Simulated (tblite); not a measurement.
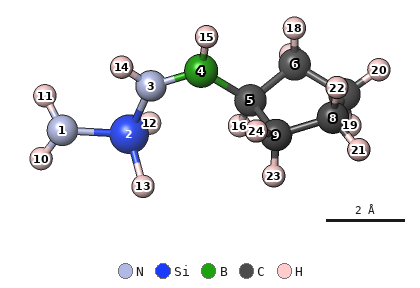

Fig. 1: The structure as given in the input (ball-and-stick view, seen at a tilt; atoms are numbered from 1 in the order of the input).

Run report: C₅H₁₅BN₂Si, frequency calculation

C₅H₁₅BN₂Si, SMILES N[SiH2]NBC1CCCC1, computed with GFN2-xTB harmonic vibrations, gas phase (tblite 0.8.0).

It belongs to a series of runs on one base structure; here: H on B replaced by cPent.

### The input
```
{"job": {"kind": "ir", "xc": "GFN2-xTB", "basis": "xTB"}, "charge": 0, "multiplicity": 1}
N      4.421211    -0.035937    -0.388867
Si     2.774011    -0.530290    -0.538902
N      1.922135     0.665071     0.401537
B      0.559691     0.842147     0.634114
C     -0.513150    -0.113558    -0.043038
C     -1.626241    -0.601171     0.904212
C     -2.865040    -0.711354     0.020924
C     -2.758020     0.536716    -0.847331
C     -1.265736     0.627102    -1.184772
H      5.099348    -0.494509    -0.973862
H      4.809510     0.088101     0.533259
H      2.465375    -1.861885     0.005947
H      2.467267    -0.436553    -1.966121
H      2.536264     1.358318     0.804790
H      0.209195     1.738499     1.312066
H     -0.031294    -0.993518    -0.478652
H     -1.364744    -1.544342     1.383465
H     -1.804590     0.137743     1.687703
H     -2.804878    -1.605731    -0.601854
H     -3.791527    -0.749354     0.593794
H     -3.380500     0.487584    -1.740908
H     -3.062993     1.408372    -0.265830
H     -1.061866     0.142355    -2.140414
H     -0.945162     1.665960    -1.270238
```

The first line tells a small driver script what to run in tblite; the rest is the geometry in Å.

Command:
```bash
OMP_NUM_THREADS=1 python <driver script> task.json out
```

### The program's output
```
mode    cm-1     km/mol
  1      -3.3      0.57
  2       9.6      0.23
  3      56.5      0.72
  4     104.4      0.78
  5     134.0      1.01
  6     189.6      0.91
  7     221.8     15.42
  8     239.5      0.28
  9     312.9      1.80
 10     326.7      1.35
 11     435.6      3.97
 12     533.4     55.57
 13     557.2      4.71
 14     567.2    240.87
 15     573.5     50.09
 16     615.7     11.14
 17     631.8     13.04
 18     730.8    195.15
 19     740.8     37.74
 20     784.5    136.78
 21     795.4    124.68
 22     818.8     20.55
 23     844.5    215.58
 24     871.9     16.49
 25     879.6      6.66
 26     893.6    222.47
 27     959.3      3.36
 28     977.4      1.03
 29     989.9      3.16
 30    1012.9      5.39
 31    1051.1     16.59
 32    1070.7     44.87
 33    1094.8      1.87
 34    1108.7      2.87
 35    1134.9      1.57
 36    1165.2      0.49
 37    1218.8      1.66
 38    1223.4      0.81
 39    1240.3     18.74
 40    1275.7     48.91
 41    1287.5      4.65
 42    1305.1      5.99
 43    1310.8      1.08
 44    1323.1      6.16
 45    1326.4      8.55
 46    1381.9    517.88
 47    1487.2      0.03
 48    1490.5      0.08
 49    1500.8      0.07
 50    1510.5      0.25
 51    1534.6     51.57
 52    2166.2    366.86
 53    2250.2    236.52
 54    2565.7    197.17
 55    2939.4     44.13
 56    2964.7      5.00
 57    2969.1     24.12
 58    2975.9      6.03
 59    2988.8     13.75
 60    2990.8    161.45
 61    2994.1     96.05
 62    2998.1    122.50
 63    3001.3     59.72
 64    3432.0      3.77
 65    3471.7      4.20
 66    3517.1      0.90
```

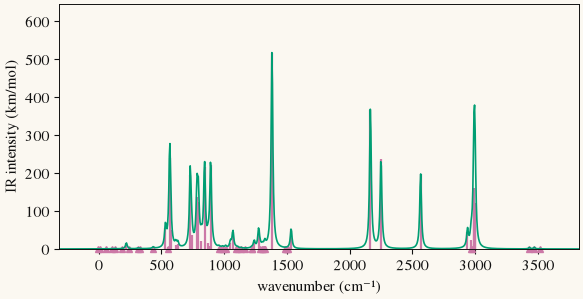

Fig. 2: Harmonic infrared spectrum, unscaled: sticks (degenerate modes added up, dark ones marked on the axis) with a Lorentzian envelope of 16 cm⁻¹ full width, scaled to the tallest stick. 66 modes from 3i to 3517 cm⁻¹, none imaginary beyond the noise of the force constants (under 8i cm⁻¹). The strongest line is at 1382 cm⁻¹ (518 km/mol).

### Summary

```csv
quantity,value
outcome,converged
total energy,−741.3616 eV
zero-point energy,125.9110 kcal/mol
hardware,"1 CPU thread, shared host"
wall time,1.2 s
peak memory,0.18 GiB
```

Hardware: one thread of Arm Neoverse V1. The machine was shared with other jobs.
